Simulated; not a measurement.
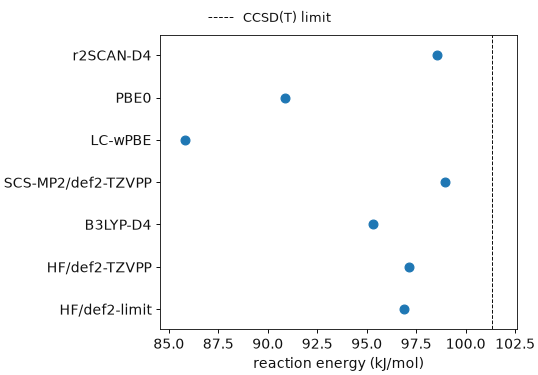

Electronic reaction energy of CH₃BrClInO (C[O][In]([Cl])[Br]) + H₂ ([H][H]) → CH₄ClInO (C[O][InH][Cl]) + HBr (Br) (SMILES in brackets) at several levels (functionals in def2-TZVPP unless a basis is named), isolated molecules at PBE0-D4 triple-zeta geometries, minima by their frequencies, no zero-point or thermal terms. The line is frozen-core CCSD(T) at the basis limit (MP2 extrapolated from triple and quadruple zeta, plus CCSD(T) less MP2 in a smaller set). No dispersion term is added to PBE0 and LC-wPBE. The distance of SCS-MP2/def2-TZVPP to the limit includes basis error. Core potentials past Kr. The limit lies 7.3 kJ/mol from CCSD(T)/def2-TZVPP, so the line itself is uncertain by a part of that.

What range do the values span, the line included?

From 85.8 kJ/mol (LC-wPBE) to 101.3 kJ/mol (CCSD(T) limit).

Give the values.

| level | kJ/mol | less CCSD(T) limit |
| --- | --- | --- |
| r2SCAN-D4 | 98.5 | −2.8 |
| PBE0 | 90.9 | −10.4 |
| LC-wPBE | 85.8 | −15.5 |
| SCS-MP2/def2-TZVPP | 99.0 | −2.4 |
| B3LYP-D4 | 95.3 | −6.0 |
| HF/def2-TZVPP | 97.2 | −4.2 |
| HF/def2-limit | 96.9 | −4.4 |
| CCSD(T) limit | 101.3 | 0.0 |

Note: no scalar relativity up to krypton; outer-core shells are correlated without core-valence functions, which makes the correlated values less sure; spin-orbit coupling is left out, and with In it can shift these values; one conformer of each flexible molecule.
